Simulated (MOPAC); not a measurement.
# Geometry relaxation of C$_{3}$F$_{6}$O (charge +1) (part 1 of 3)

The run: geometry relaxation of C$_{3}$F$_{6}$O, charge +1, multiplicity 2. Method and program: PM6-DH2, unrestricted, dispersion DH2 (MOPAC 23.2.5).

The geometry was optimised with PM6-DH2.

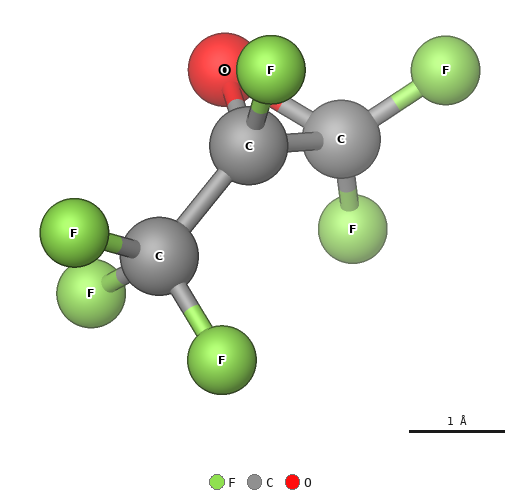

Fig. 1: The structure as given in the input (ball-and-stick view, seen at a tilt).

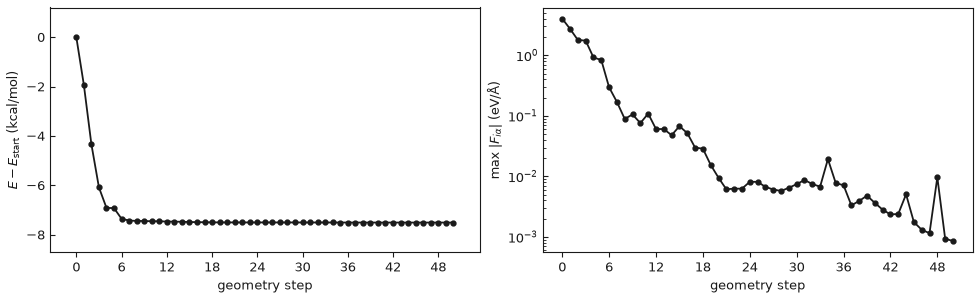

Fig. 2: Progress of the relaxation, step by step (steps are counted from 0).

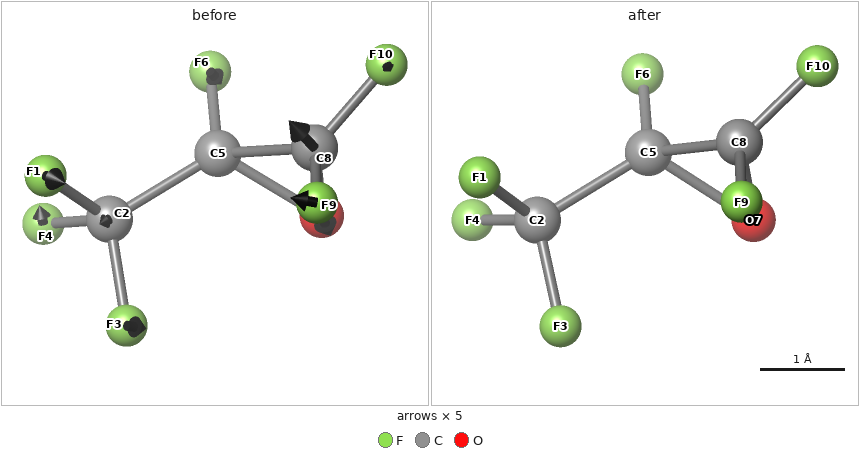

Fig. 3: Before (left) and after (right) the relaxation, at one scale (ball-and-stick view, seen at a tilt). The black arrows give the displacements, magnified 5 times. After 50 geometry steps the energy has fallen by 7.51 kcal/mol. Largest force component: 4 eV/Å at the start, 0.00085 eV/Å at the end. C8 moves most after the best rigid fit: 0.11 Å. Largest moves by element: C 0.11 Å, O 0.08 Å, F 0.08 Å. Among the contacts that change: O7–C8 1.427 → 1.591 Å, C5–O7 1.461 → 1.512 Å, C2–C5 1.529 → 1.569 Å, C8–F10 1.316 → 1.303 Å. Among the angles that change: O7–C5–C8 57.3° → 63.6°, O7–C8–F10 115.7° → 109.5°, C5–O7–C8 63.2° → 58.0°. (Atoms are counted from 1 in the order of the input.)

The input that produced these results follows, with the program's output.

## Input file (run.mop)
```
pm6-dh2 cycles=300 uhf disp gnorm=0.05 charge=1 aux(precision=9) threads=1
C3F6O, PM6-DH2

F     -1.461932 1    -1.215655 1     0.880868 1
C     -1.165127 1    -0.527765 1    -0.228606 1
F     -0.808909 1    -1.448135 1    -1.129182 1
F     -2.329921 1    -0.040836 1    -0.663649 1
C     -0.086010 1     0.527072 1     0.014807 1
F     -0.562317 1     1.722666 1     0.357277 1
O      0.974304 1     0.679054 1    -0.979198 1
C      1.369272 1     0.248511 1     0.322786 1
F      1.883887 1    -0.962653 1     0.383152 1
F      2.164330 1     1.066771 1     0.977982 1
```

Launched with:
```bash
mopac run.mop
```

## Log
```
MOPAC v23.2.5
PM6-DH2 CALCULATION RESULTS

 *  PM6-DH2    - CORRECT DISPERSION AND HYDROGEN BOND TERMS USING PM6-DH2
 *  UHF        - UNRESTRICTED HARTREE-FOCK CALCULATION
 *
 *
 *
 *                 CHARGE ON SYSTEM = +1
 *
 *
 *
 *  THREADS=1  - MULTI-THREADING NOT USED
 *  CYCLES=    - DO A MAXIMUM OF 300 STEPS
 *  GNORM      - EXIT WHEN GRADIENT NORM DROPS BELOW 0.050
 *  AUX        - OUTPUT AUXILIARY INFORMATION
 *  DISP       - PRINT DISPERSION AND HYDROGEN BOND ENERGIES
pm6-dh2 cycles=300 uhf disp gnorm=0.05 charge=1 aux(precision=9) threads=1
 C3F6O, PM6-DH2

   ATOM   CHEMICAL          X               Y               Z
  NUMBER   SYMBOL      (ANGSTROMS)     (ANGSTROMS)     (ANGSTROMS)

     1       F         -1.46193200  *  -1.21565500  *   0.88086800  *
     2       C         -1.16512700  *  -0.52776500  *  -0.22860600  *
     3       F         -0.80890900  *  -1.44813500  *  -1.12918200  *
     4       F         -2.32992100  *  -0.04083600  *  -0.66364900  *
     5       C         -0.08601000  *   0.52707200  *   0.01480700  *
     6       F         -0.56231700  *   1.72266600  *   0.35727700  *
     7       O          0.97430400  *   0.67905400  *  -0.97919800  *
     8       C          1.36927200  *   0.24851100  *   0.32278600  *
     9       F          1.88388700  *  -0.96265300  *   0.38315200  *
    10       F          2.16433000  *   1.06677100  *   0.97798200  *

          CARTESIAN COORDINATES

    NO.       ATOM           X           Y           Z

     1         F         -1.4619     -1.2157      0.8809
     2         C         -1.1651     -0.5278     -0.2286
     3         F         -0.8089     -1.4481     -1.1292
     4         F         -2.3299     -0.0408     -0.6636
     5         C         -0.0860      0.5271      0.0148
     6         F         -0.5623      1.7227      0.3573
     7         O          0.9743      0.6791     -0.9792
     8         C          1.3693      0.2485      0.3228
     9         F          1.8839     -0.9627      0.3832
    10         F          2.1643      1.0668      0.9780

           Empirical Formula: C3 O F6  =    10 atoms

      MOLECULAR POINT GROUP   :   C1

          UHF CALCULATION, NO. OF ALPHA ELECTRONS =   30
                           NO. OF BETA  ELECTRONS =   29

          Geometry optimization using EF

          DIAGONAL MATRIX USED AS START HESSIAN

 CYCLE:     1 TIME:   0.016 TIME LEFT:  2.00D  GRAD.:   140.262 HEAT: -33.01948
 CYCLE:     2 TIME:   0.000 TIME LEFT:  2.00D  GRAD.:   120.903 HEAT: -34.95135
 CYCLE:     3 TIME:   0.008 TIME LEFT:  2.00D  GRAD.:    89.209 HEAT: -37.35695
 CYCLE:     4 TIME:   0.000 TIME LEFT:  2.00D  GRAD.:    73.836 HEAT: -39.10444
 CYCLE:     5 TIME:   0.008 TIME LEFT:  2.00D  GRAD.:    42.979 HEAT: -39.93257
 CYCLE:     6 TIME:   0.008 TIME LEFT:  2.00D  GRAD.:    43.085 HEAT: -39.94315
 CYCLE:     7 TIME:   0.000 TIME LEFT:  2.00D  GRAD.:    14.734 HEAT: -40.37420
 CYCLE:     8 TIME:   0.008 TIME LEFT:  2.00D  GRAD.:     7.229 HEAT: -40.44512
 CYCLE:     9 TIME:   0.000 TIME LEFT:  2.00D  GRAD.:     4.478 HEAT: -40.46151
 CYCLE:    10 TIME:   0.008 TIME LEFT:  2.00D  GRAD.:     5.402 HEAT: -40.46537
 CYCLE:    11 TIME:   0.000 TIME LEFT:  2.00D  GRAD.:     4.359 HEAT: -40.47408
 CYCLE:    12 TIME:   0.000 TIME LEFT:  2.00D  GRAD.:     5.498 HEAT: -40.47613
 CYCLE:    13 TIME:   0.008 TIME LEFT:  2.00D  GRAD.:     2.655 HEAT: -40.48628
 CYCLE:    14 TIME:   0.000 TIME LEFT:  2.00D  GRAD.:     3.423 HEAT: -40.49017
 CYCLE:    15 TIME:   0.000 TIME LEFT:  2.00D  GRAD.:     2.469 HEAT: -40.49693
 CYCLE:    16 TIME:   0.008 TIME LEFT:  2.00D  GRAD.:     2.448 HEAT: -40.50590
 CYCLE:    17 TIME:   0.000 TIME LEFT:  2.00D  GRAD.:     1.719 HEAT: -40.51078
 CYCLE:    18 TIME:   0.000 TIME LEFT:  2.00D  GRAD.:     1.392 HEAT: -40.51587
 CYCLE:    19 TIME:   0.008 TIME LEFT:  2.00D  GRAD.:     1.365 HEAT: -40.51889
 CYCLE:    20 TIME:   0.000 TIME LEFT:  2.00D  GRAD.:     0.866 HEAT: -40.52148
 CYCLE:    21 TIME:   0.000 TIME LEFT:  2.00D  GRAD.:     0.407 HEAT: -40.52248
 CYCLE:    22 TIME:   0.008 TIME LEFT:  2.00D  GRAD.:     0.303 HEAT: -40.52279
 CYCLE:    23 TIME:   0.000 TIME LEFT:  2.00D  GRAD.:     0.274 HEAT: -40.52295
 CYCLE:    24 TIME:   0.000 TIME LEFT:  2.00D  GRAD.:     0.256 HEAT: -40.52310
 CYCLE:    25 TIME:   0.008 TIME LEFT:  2.00D  GRAD.:     0.254 HEAT: -40.52321
 CYCLE:    26 TIME:   0.000 TIME LEFT:  2.00D  GRAD.:     0.250 HEAT: -40.52330
 CYCLE:    27 TIME:   0.000 TIME LEFT:  2.00D  GRAD.:     0.261 HEAT: -40.52340
 CYCLE:    28 TIME:   0.008 TIME LEFT:  2.00D  GRAD.:     0.278 HEAT: -40.52351
 CYCLE:    29 TIME:   0.000 TIME LEFT:  2.00D  GRAD.:     0.293 HEAT: -40.52369
 CYCLE:    30 TIME:   0.000 TIME LEFT:  2.00D  GRAD.:     0.319 HEAT: -40.52390
 CYCLE:    31 TIME:   0.008 TIME LEFT:  2.00D  GRAD.:     0.356 HEAT: -40.52410
 CYCLE:    32 TIME:   0.000 TIME LEFT:  2.00D  GRAD.:     0.398 HEAT: -40.52434
 CYCLE:    33 TIME:   0.008 TIME LEFT:  2.00D  GRAD.:     0.455 HEAT: -40.52467
 CYCLE:    34 TIME:   0.000 TIME LEFT:  2.00D  GRAD.:     0.432 HEAT: -40.52510
 CYCLE:    35 TIME:   0.000 TIME LEFT:  2.00D  GRAD.:     0.835 HEAT: -40.52539
 CYCLE:    36 TIME:   0.008 TIME LEFT:  2.00D  GRAD.:     0.366 HEAT: -40.52608
 CYCLE:    37 TIME:   0.000 TIME LEFT:  2.00D  GRAD.:     0.309 HEAT: -40.52634
 CYCLE:    38 TIME:   0.008 TIME LEFT:  2.00D  GRAD.:     0.215 HEAT: -40.52673
 CYCLE:    39 TIME:   0.000 TIME LEFT:  2.00D  GRAD.:     0.241 HEAT: -40.52699
 CYCLE:    40 TIME:   0.000 TIME LEFT:  2.00D  GRAD.:     0.267 HEAT: -40.52728
 CYCLE:    41 TIME:   0.008 TIME LEFT:  2.00D  GRAD.:     0.182 HEAT: -40.52731
 CYCLE:    42 TIME:   0.000 TIME LEFT:  2.00D  GRAD.:     0.141 HEAT: -40.52741
 CYCLE:    43 TIME:   0.000 TIME LEFT:  2.00D  GRAD.:     0.133 HEAT: -40.52750
 CYCLE:    44 TIME:   0.008 TIME LEFT:  2.00D  GRAD.:     0.122 HEAT: -40.52762
 CYCLE:    45 TIME:   0.000 TIME LEFT:  2.00D  GRAD.:     0.260 HEAT: -40.52755
 CYCLE:    46 TIME:   0.008 TIME LEFT:  2.00D  GRAD.:     0.094 HEAT: -40.52776
 CYCLE:    47 TIME:   0.000 TIME LEFT:  2.00D  GRAD.:     0.071 HEAT: -40.52780
 CYCLE:    48 TIME:   0.000 TIME LEFT:  2.00D  GRAD.:     0.070 HEAT: -40.52784
 CYCLE:    49 TIME:   0.008 TIME LEFT:  2.00D  GRAD.:     0.504 HEAT: -40.52686
 CYCLE:    50 TIME:   0.000 TIME LEFT:  2.00D  GRAD.:     0.057 HEAT: -40.52783
 CYCLE:    51 TIME:   0.008 TIME LEFT:  2.00D  GRAD.:     0.047 HEAT: -40.52778

     GRADIENT =  0.04744 IS LESS THAN CUTOFF =  0.05000

 -------------------------------------------------------------------------------
 pm6-dh2 cycles=300 uhf disp gnorm=0.05 charge=1 aux(precision=9) threads=1
 C3F6O, PM6-DH2

     GEOMETRY OPTIMISED USING EIGENVECTOR FOLLOWING (EF).
     SCF FIELD WAS ACHIEVED

                              PM6-DH2 CALCULATION

          FINAL HEAT OF FORMATION =        -40.52778 KCAL/MOL =    -169.56824 KJ/MOL

          TOTAL ENERGY            =     -80092.15032 KCAL/MOL = ELECTRONIC ENERGY + CORE-CORE REPULSION
          ENERGY OF ATOMS         =      80052.53673 KCAL/MOL
                              SUM =        -39.61359 KCAL/MOL
          DISPERSION ENERGY       =         -0.91419 KCAL/MOL
                              SUM =        -40.52778 KCAL/MOL = FINAL HEAT OF FORMATION

          TOTAL ENERGY            =      -3473.12436 EV
          ELECTRONIC ENERGY       =     -11811.38179 EV
          CORE-CORE REPULSION     =       8338.25743 EV
          COSMO AREA              =        140.17 SQUARE ANGSTROMS
          COSMO VOLUME            =        134.19 CUBIC ANGSTROMS

          GRADIENT NORM           =          0.04744          =       0.01500 PER ATOM
          IONIZATION POTENTIAL    =         19.165331 EV
          ALPHA SOMO LUMO (EV)    =        -19.468 -7.765
          BETA  SOMO LUMO (EV)    =        -19.165-10.369
          NO. OF ALPHA ELECTRONS  =         30
          NO. OF BETA  ELECTRONS  =         29
          MOLECULAR WEIGHT        =        166.0228         POINT GROUP:  C1

          MOLECULAR DIMENSIONS (Angstroms)

            Atom       Atom       Distance
            F    10    F     4     4.89369
            F     9    F     6     3.24365
            F     1    O     7     2.87572

          SCF CALCULATIONS        =         57

          WALL-CLOCK TIME         =      0.180 SECONDS
          COMPUTATION TIME        =      0.180 SECONDS

   ATOM   CHEMICAL          X               Y               Z
  NUMBER   SYMBOL      (ANGSTROMS)     (ANGSTROMS)     (ANGSTROMS)

     1       F         -1.39672344  *  -1.25077686  *   0.88392191  *
     2       C         -1.18134047  *  -0.55474036  *  -0.22458492  *
     3       F         -0.78342961  *  -1.40435403  *  -1.16779594  *
     4       F         -2.33276943  *  -0.03161635  *  -0.61722263  *
     5       C         -0.08293153  *   0.53791173  *   0.02162885  *
     6       F         -0.55431859  *   1.74278131  *   0.30693420  *
     7       O          0.97098821  *   0.69851768  *  -1.05002140  *
     8       C          1.33390141  *   0.22191707  *   0.42364005  *
     9       F          1.82682951  *  -0.98468718  *   0.41538493  *
    10       F          2.16716003  *   1.06692460  *   0.96140687  *

                             CARTESIAN COORDINATES

   1    F       -1.396723438    -1.250776862     0.883921913
   2    C       -1.181340471    -0.554740359    -0.224584916
   3    F       -0.783429612    -1.404354033    -1.167795944
   4    F       -2.332769427    -0.031616353    -0.617222625
   5    C       -0.082931533     0.537911733     0.021628853
   6    F       -0.554318586     1.742781314     0.306934199
   7    O        0.970988207     0.698517682    -1.050021399
   8    C        1.333901408     0.221917067     0.423640054
   9    F        1.826829509    -0.984687179     0.415384926
  10    F        2.167160033     1.066924597     0.961406874

           Empirical Formula: C3 O F6  =    10 atoms

      MOLECULAR POINT GROUP   :   C1

          ALPHA EIGENVALUES
 -50.36681 -50.20680 -50.07768 -48.47181 -48.40831 -48.39231 -42.53390 -34.42098
 -31.45883 -28.72584 -26.66954 -26.37343 -25.51901 -25.39957 -24.71968 -24.46821
 -24.10401 -23.74481 -23.50788 -23.28512 -22.91432 -22.54010 -22.31453 -22.18856
 -22.16043 -22.01377 -20.95348 -20.84454 -20.48554 -19.46801  -7.76478  -6.75273
  -6.37535  -5.28286  -4.71041  -4.07032  -3.71063  -3.24096  -3.00832  -2.87349

           BETA EIGENVALUES
 -50.35724 -50.21522 -50.04787 -48.46762 -48.40515 -48.38301 -38.46101 -32.77684
 -31.06813 -28.50784 -26.15601 -26.08020 -25.34406 -25.14827 -24.70421 -24.39800
 -24.01524 -23.61227 -23.37530 -22.86030 -22.55848 -22.28679 -22.15279 -22.01761
 -21.13070 -20.88088 -20.77855 -20.16574 -19.16533 -10.36932  -6.68837  -6.60300
  -6.16132  -5.23607  -4.58887  -4.13394  -3.77259  -3.24069  -3.00184  -2.86920

              NET ATOMIC CHARGES AND DIPOLE CONTRIBUTIONS

  ATOM NO.   TYPE          CHARGE      No. of ELECS.   s-Pop       p-Pop
    1          F          -0.054509        7.0545     1.97240     5.08210
    2          C           0.420209        3.5798     1.16251     2.41728
    3          F          -0.086925        7.0869     1.97224     5.11469
    4          F          -0.041263        7.0413     1.97237     5.06890
    5          C           0.051162        3.9488     1.21216     2.73668
    6          F           0.059344        6.9407     1.97418     4.96648
    7          O           0.251913        5.7481     1.95363     3.79446
    8          C           0.330675        3.6693     1.19497     2.47436
    9          F           0.033829        6.9662     1.97144     4.99473
   10          F           0.035565        6.9644     1.97139     4.99305
 DIPOLE           X         Y         Z       TOTAL
 POINT-CHG.     2.669     1.728    -0.369     3.201
 HYBRID         0.505     0.399    -0.314     0.716
 SUM            3.174     2.127    -0.683     3.881

          ATOMIC ORBITAL ELECTRON POPULATIONS

     Atom    s        px        py        pz
    1  F   1.97240   1.94452   1.73191   1.40567
    2  C   1.16251   0.80415   0.78828   0.82485
    3  F   1.97224   1.90430   1.63860   1.57179
    4  F   1.97237   1.32512   1.84784   1.89593
    5  C   1.21216   0.91827   0.99206   0.82635
    6  F   1.97418   1.86014   1.19191   1.91443
    7  O   1.95363   1.42364   1.09576   1.27506
    8  C   1.19497   0.91405   0.86074   0.69956
    9  F   1.97144   1.83520   1.21750   1.94203
   10  F   1.97139   1.59657   1.60410   1.79238

                    (SZ)    =    0.500000
                    (S**2)  =    0.830875

          ATOMIC ORBITAL SPIN POPULATIONS

    Atom   Total    s     px     py     pz
         Atomic
    1  F  0.0008  0.000  0.001  0.001 -0.001
    2  C  0.0281  0.004  0.011  0.011  0.002
    3  F  0.0015  0.000  0.000  0.001 -0.000
    4  F  0.0042  0.000  0.004  0.000  0.000
    5  C -0.1680 -0.007 -0.019 -0.019 -0.123
    6  F  0.0162 -0.000 -0.000  0.025 -0.008
    7  O  1.2748  0.009  0.166  0.844  0.257
    8  C -0.1534  0.002 -0.007 -0.015 -0.133
    9  F -0.0002 -0.000  0.004  0.010 -0.013
   10  F -0.0040 -0.000  0.004  0.004 -0.012

 *                    *
 * JOB ENDED NORMALLY *
 *                    *

 TOTAL JOB TIME:             0.18 SECONDS

 == MOPAC DONE ==
```

## Trajectory as extended XYZ (Å, eV, eV/Å), 47 of the 51 frames kept, from step=0 to step=50
```
10
Properties=species:S:1:pos:R:3:forces:R:3 step=0 energy=-1.43186
F    -1.4619   -1.2157    0.8809    0.2635   0.2591  -0.0530
C    -1.1651   -0.5278   -0.2286   -1.2519  -1.1320   0.0155
F    -0.8089   -1.4481   -1.1292    0.2495   0.1669  -0.0340
F    -2.3299   -0.0408   -0.6636    0.2918   0.1985   0.0235
C    -0.0860    0.5271    0.0148   -0.9259   0.2308   1.4046
F    -0.5623    1.7227    0.3573    0.0236  -0.0011  -0.1383
O     0.9743    0.6791   -0.9792    0.6013   1.3769  -4.0479
C     1.3693    0.2485    0.3228    0.8317  -1.2152   3.1589
F     1.8839   -0.9627    0.3832   -0.1082  -0.0487  -0.1399
F     2.1643    1.0668    0.9780    0.0247   0.1648  -0.1894
10
Properties=species:S:1:pos:R:3:forces:R:3 step=1 energy=-1.51563
F    -1.4585   -1.2111    0.8783   -0.1188  -0.4929   0.8078
C    -1.1854   -0.5559   -0.2275    0.0168   0.5451  -0.0758
F    -0.8049   -1.4437   -1.1308    0.3465  -0.1996  -0.3418
F    -2.3254   -0.0362   -0.6624   -0.1190   0.2199  -0.1323
C    -0.1011    0.5320    0.0676    2.3162  -0.5208  -1.2506
F    -0.5625    1.7214    0.3570    0.1107   0.1857   0.0471
O     0.9839    0.7128   -1.1198   -0.7940  -0.3946   2.3093
C     1.3821    0.2179    0.4390   -2.7437   0.4680  -1.7376
F     1.8816   -0.9652    0.3808    0.2182  -0.5943  -0.0478
F     2.1639    1.0688    0.9773    0.7671   0.7836   0.4217
10
Properties=species:S:1:pos:R:3:forces:R:3 step=2 energy=-1.61995
F    -1.4595   -1.2219    0.9335    0.3934   0.8730  -1.7976
C    -1.1913   -0.5526   -0.2332   -0.0012  -1.0224   0.9197
F    -0.7996   -1.4476   -1.1579   -0.2124   0.4803   0.7622
F    -2.3263   -0.0268   -0.6716    0.2003  -0.0906   0.1801
C    -0.0723    0.5195    0.0249   -0.0053   0.5085  -0.2860
F    -0.5607    1.7268    0.3551    0.4381  -0.7482  -0.2761
O     0.9749    0.7161   -1.0937   -0.3645  -0.2022   1.2257
C     1.3463    0.2172    0.4210    0.9248   0.4944   0.0028
F     1.8837   -0.9838    0.3705   -0.3416   0.8932   0.0768
F     2.1751    1.0921    0.9995   -1.0317  -1.1860  -0.8076
```
